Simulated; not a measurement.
## Geometry relaxation of BH2Cl2

BH2Cl2, multiplicity 2, computed with UKS PBE0/def2-SVP.

The input holds or restrains some coordinates. It belongs to a series of runs on one base structure; here: pulled along the bonds that form and break, towards end A. Figures and captions count atoms from 1; the log counts them from 0 in places.

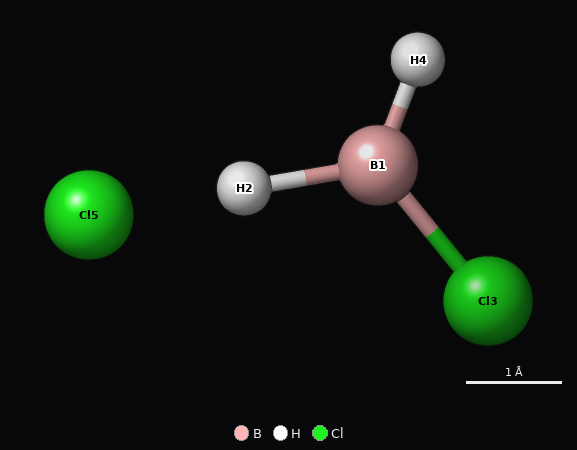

**Figure 1.** The starting structure (ball-and-stick view, seen on its broad side; atoms are numbered from 1 in the order of the input).

### Input
```yaml
crystal:
  periodic: [false, false, false]
  atoms:
    - { symbol: B, position_ang: [0.0, 0.0, 0.0] }
    - { symbol: H, position_ang: [0.0, 0.0, 1.44] }
    - { symbol: Cl, position_ang: [1.6108, 0.0, -0.93] }
    - { symbol: H, position_ang: [-1.0305, 0.0, -0.595] }
    - { symbol: Cl, position_ang: [0.0, 0.0, 3.11] }
magnetization:
  spin_polarized: true
  initial_magnetization: 1
basis:
  gaussian: { orbitals: def2-SVP }
hamiltonian:
  xc: pbe0
relax:
  f_tol: 0.15
  max_steps: 25
  restrain:
    - { distance: [1, 4], at: 2.57, k: 30.0 }
    - { distance: [0, 1], at: 1.19, k: 30.0 }
output:
  orbitals: {}
```

Run as:
```bash
dft run input.yaml --threads 1 --pin off --max-ram 2048MiB --backend cpu --events-out ev --progress --plain --runs-dir out
```

### Log
```
The last accepted step is kept in [file] (removed where the run ends without a failure and the disk answers)
Engine: dft, x86_64-unknown-linux-gnu
Functional definition: PBE0
  parameter a = 0.25
  parameter kappa = 0.804
  parameter beta = 0.06672455060314922
  exchange = (1 - a)*pbe_x(kappa = kappa, mu = beta*pi^2/3) + a*exact_x
  correlation = pbe_c(beta = beta)
615 factors; integrals over basis functions are off by at most 4.5e-4 eV
mean field evaluation 1: about -25734.4135 eV, gradient 7.5e0 eV
mean field evaluation 2: about -25734.5773 eV, gradient 7.9e0 eV
mean field evaluation 4: about -25734.9523 eV, gradient 3.9e-1 eV
mean field evaluation 8: about -25734.9735 eV, gradient 2.5e-2 eV
mean field evaluation 16: about -25734.9735 eV, gradient 8.2e-5 eV
mean field -25734.97347500 eV, -945.7428314147 hartree, gradient 8.2e-5 eV, S^2 0.757076; 2 other end points of the search recorded, 0 dependent functions left out
the calculation of the forces begins
reference -25734.97349509 eV, -945.7428321531 hartree; 21, 20 occupied and 39, 40 virtual orbitals, 615 factors
relax step   1: F+E_penalty+E_count = -25734.97347500 eV  Δ(F+E_penalty+E_count) = +0.000e0 eV  max|allowed force component| = 2.567e0 eV/Å  E_restraint = 13.08750000 eV  max|allowed force component, restraints' pulls added| = 3.525e1 eV/Å  Δτ_max = 0.0000 Å  (42 SCF iters, accepted)
  distance H 1 - Cl 4 = 1.6700 Å
  distance B 0 - H 1 = 1.4400 Å
these checks for a lower state are left out or cut short: starts, cluster_reference, orbital_swaps, neighbouring_geometries, increment
615 factors; integrals over basis functions are off by at most 4.0e-4 eV
mean field evaluation 32: about -25735.1544 eV, gradient 2.1e-5 eV
mean field -25735.15443157 eV, -945.7494814460 hartree, gradient 2.1e-5 eV, S^2 0.753508; 0 other end points of the search recorded, 0 dependent functions left out
the calculation of the forces begins
reference -25735.15445133 eV, -945.7494821721 hartree; 21, 20 occupied and 39, 40 virtual orbitals, 615 factors
relax step   2: F+E_penalty+E_count = -25735.15443157 eV  Δ(F+E_penalty+E_count) = -1.810e-1 eV  max|allowed force component| = 1.803e0 eV/Å  E_restraint = 4.11911360 eV  max|allowed force component, restraints' pulls added| = 1.760e1 eV/Å  Δτ_max = 0.1950 Å  (55 SCF iters, accepted)
  distance H 1 - Cl 4 = 2.0494 Å
  distance B 0 - H 1 = 1.2500 Å
these checks for a lower state are left out or cut short: starts, cluster_reference, orbital_swaps, neighbouring_geometries, increment
615 factors; integrals over basis functions are off by at most 3.9e-4 eV
mean field -25735.10643716 eV, -945.7477176841 hartree, gradient 7.1e-6 eV, S^2 0.752450; 0 other end points of the search recorded, 0 dependent functions left out
the calculation of the forces begins
reference -25735.10645711 eV, -945.7477184170 hartree; 21, 20 occupied and 39, 40 virtual orbitals, 615 factors
relax step   3: F+E_penalty+E_count = -25735.10643716 eV  Δ(F+E_penalty+E_count) = +4.799e-2 eV  max|allowed force component| = 2.017e0 eV/Å  E_restraint = 0.50575344 eV  max|allowed force component, restraints' pulls added| = 5.199e0 eV/Å  Δτ_max = 0.1949 Å  (57 SCF iters, accepted)
  distance H 1 - Cl 4 = 2.3917 Å
  distance B 0 - H 1 = 1.1460 Å
these checks for a lower state are left out or cut short: starts, cluster_reference, orbital_swaps, neighbouring_geometries, increment
615 factors; integrals over basis functions are off by at most 4.0e-4 eV
mean field -25735.17213311 eV, -945.7501319657 hartree, gradient 1.7e-7 eV, S^2 0.752358; 0 other end points of the search recorded, 0 dependent functions left out
the calculation of the forces begins
reference -25735.17215361 eV, -945.7501327190 hartree; 21, 20 occupied and 39, 40 virtual orbitals, 615 factors
relax step   4: F+E_penalty+E_count = -25735.17213311 eV  Δ(F+E_penalty+E_count) = -6.570e-2 eV  max|allowed force component| = 3.720e-1 eV/Å  E_restraint = 0.00182942 eV  max|allowed force component, restraints' pulls added| = 1.240e-1 eV/Å  Δτ_max = 0.1859 Å  (98 SCF iters, accepted)
  distance H 1 - Cl 4 = 2.5681 Å
  distance B 0 - H 1 = 1.2009 Å
615 factors; integrals over basis functions are off by at most 4.0e-4 eV
mean field evaluation 64: about -25735.1511 eV, gradient 1.1e-1 eV
mean field evaluation 96: about -25735.1600 eV, gradient 1.2e0 eV
```

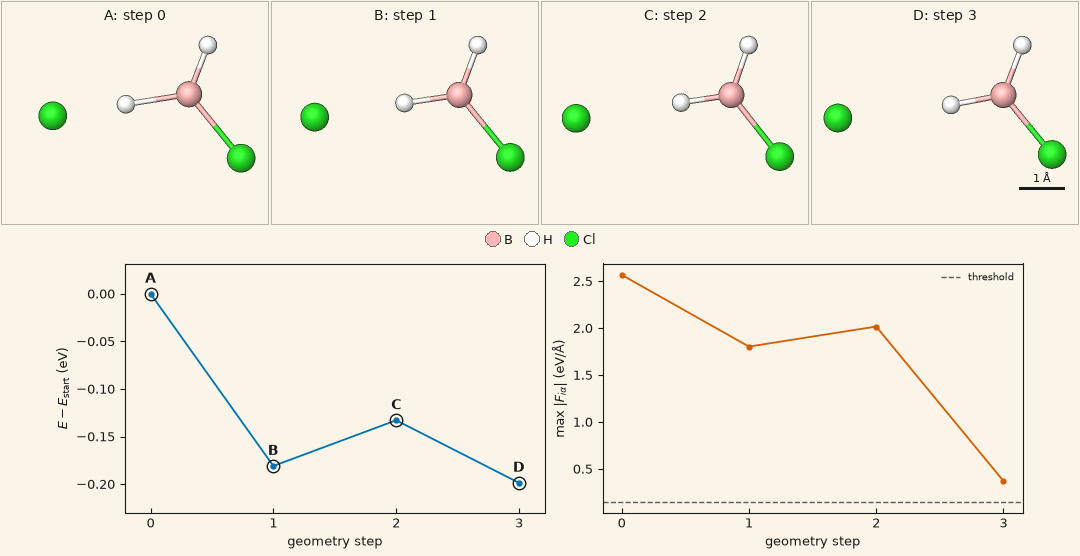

**Figure 2.** Frames of the restrained relaxation (ball-and-stick view, seen on its broad side) above the curves, on which the letters mark them (the first geometry is step 0 here and step 1 in the log).

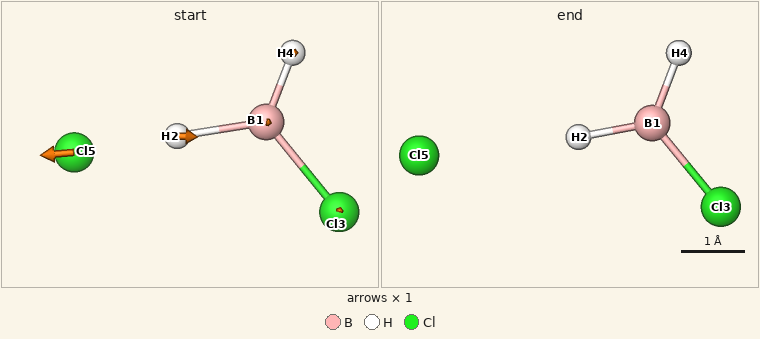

**Figure 3.** Before (left) and after (right) the restrained relaxation, at one scale (ball-and-stick view, seen on its broad side). The orange arrows give the displacements, at true length. After 3 geometry steps the energy has fallen by 0.199 eV. Largest force component: 2.6 eV/Å at the start, 0.37 eV/Å at the end. Cl5 moves most after the best rigid fit: 0.56 Å. Largest moves by element: Cl 0.56 Å, H 0.34 Å, B 0.10 Å. Among the contacts that change: B1–H2 1.440 → 1.201 Å, B1–Cl3 1.860 → 1.735 Å, B1–H4 1.190 → 1.205 Å. (Atoms are counted from 1 in the order of the input.)

```
mean field -25735.17213311 eV, -945.7501319657 hartree, gradient 1.7e-7 eV, S^2 0.752358; 5 other end points of the search recorded, 0 dependent functions left out
the calculation of the forces begins
reference -25735.17215361 eV, -945.7501327190 hartree; 21, 20 occupied and 39, 40 virtual orbitals, 615 factors
Total energy: -25735.17215361 eV, -945.7501327190 hartree
Atom 0 at     0.030817    -0.000000    -0.093802 Å, force    -0.029113     0.000000    -0.267915 eV/Å
Atom 1 at     0.069730    -0.000000     1.106450 Å, force     0.070696    -0.000000     0.371972 eV/Å
Atom 2 at     1.528302     0.000000    -0.970276 Å, force    -0.123999    -0.000000     0.070863 eV/Å
Atom 3 at    -1.016194     0.000000    -0.689915 Å, force     0.078112    -0.000000    -0.032063 eV/Å
Atom 4 at    -0.032355     0.000000     3.672543 Å, force     0.004305     0.000000    -0.142857 eV/Å
Dipole moment:    -0.046551     0.000000    -0.119096 e Å
```

### Trajectory as extended XYZ (Å, eV, eV/Å), 4 frames, from step=1 to step=4
```
5
Properties=species:S:1:pos:R:3:forces:R:3 step=1 energy=-25734.97347
B     0.0000    0.0000    0.0000    2.5674   0.0000  -0.1485
H     0.0000    0.0000    1.4400    0.1667   0.0000  -0.7474
Cl    1.6108    0.0000   -0.9300   -2.4312   0.0000   1.5862
H    -1.0305    0.0000   -0.5950   -0.2902   0.0000  -0.0767
Cl    0.0000    0.0000    3.1100   -0.0127   0.0000  -0.6137
5
Properties=species:S:1:pos:R:3:forces:R:3 step=2 energy=-25735.15443
B     0.0162    0.0000   -0.0049    1.4818   0.0000  -0.6223
H     0.0033    0.0000    1.2450    0.2811   0.0000  -0.1832
Cl    1.5908    0.0000   -0.9155   -1.8031   0.0000   1.1572
H    -1.0298    0.0000   -0.5940    0.0413   0.0000  -0.1310
Cl   -0.0002    0.0000    3.2944   -0.0012   0.0000  -0.2207
5
Properties=species:S:1:pos:R:3:forces:R:3 step=3 energy=-25735.10644
B     0.0243    0.0000   -0.0483    0.7111   0.0000  -1.8779
H     0.0163    0.0000    1.0976    0.2638   0.0000   2.0165
Cl    1.5698    0.0000   -0.9050   -0.9131   0.0000   0.4415
H    -1.0286    0.0000   -0.6085   -0.0629   0.0000  -0.4310
Cl   -0.0014    0.0000    3.4893    0.0011   0.0000  -0.1491
5
Properties=species:S:1:pos:R:3:forces:R:3 step=4 energy=-25735.17213
B     0.0308    0.0000   -0.0938   -0.0291   0.0000  -0.2679
H     0.0697    0.0000    1.1064    0.0707   0.0000   0.3720
Cl    1.5283    0.0000   -0.9703   -0.1240   0.0000   0.0709
H    -1.0162    0.0000   -0.6899    0.0781   0.0000  -0.0321
Cl   -0.0324    0.0000    3.6725    0.0043   0.0000  -0.1429
```

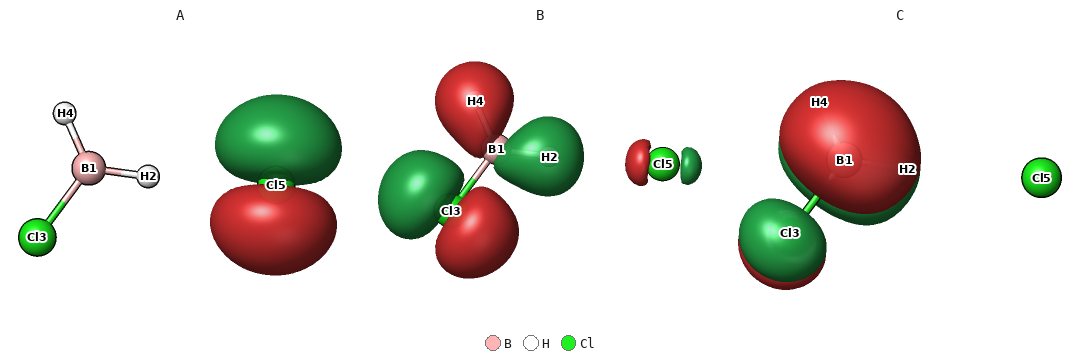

**Figure 4.** Three frontier orbitals at ±0.1 Å⁻³ᐟ² (green and red are the two phases). A is the HOMO−1 (α) (−9.36 eV). B is the HOMO (α) (−8.77 eV). C is the LUMO (α) (−1.95 eV). The HOMO–LUMO gap is 6.82 eV between the orbital energies.

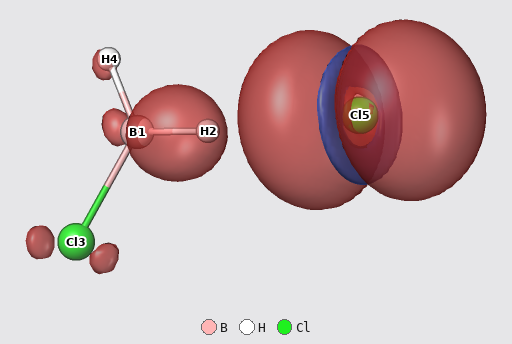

**Figure 5.** Isosurfaces of the spin density at +0.01 (red) and −0.01 e/Å³ (blue), seen at an oblique angle. The unpaired spin (1 electron) lies mostly on Cl5 (about 0.9), in electrons by Hirshfeld's partition.

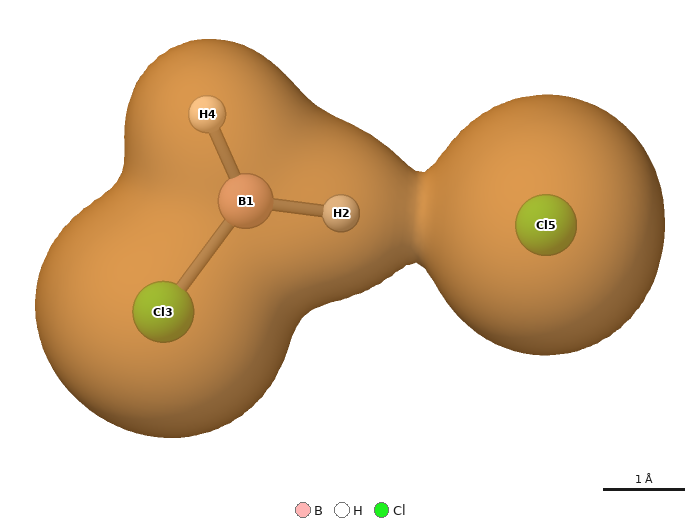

**Figure 6.** Isosurface of the total electron density at 0.05 e/Å³ (orange), seen at a tilt. At this value the surface is in one piece. On the grid the lowest density along these lines, outside the cores, is 0.08 e/Å³ (Cl···H, 2.57 Å), 1 e/Å³ (B–Cl, 1.74 Å) and 1.2 e/Å³ (B–H, 1.20 Å).

### Key numbers

- outcome: converged under the restraints of the input
- total energy: −25735.1722 eV
- mean-field energy: −25735.1722 eV
- ⟨S²⟩: 0.752
- largest force (length of the vector) at the end, held atoms and coordinates included: 0.379 eV/Å
- hardware: 1 thread of Intel Xeon (Granite Rapids), 32 GiB of memory available, shared host
- wall time: 11 s
- peak memory: 0.17 GiB
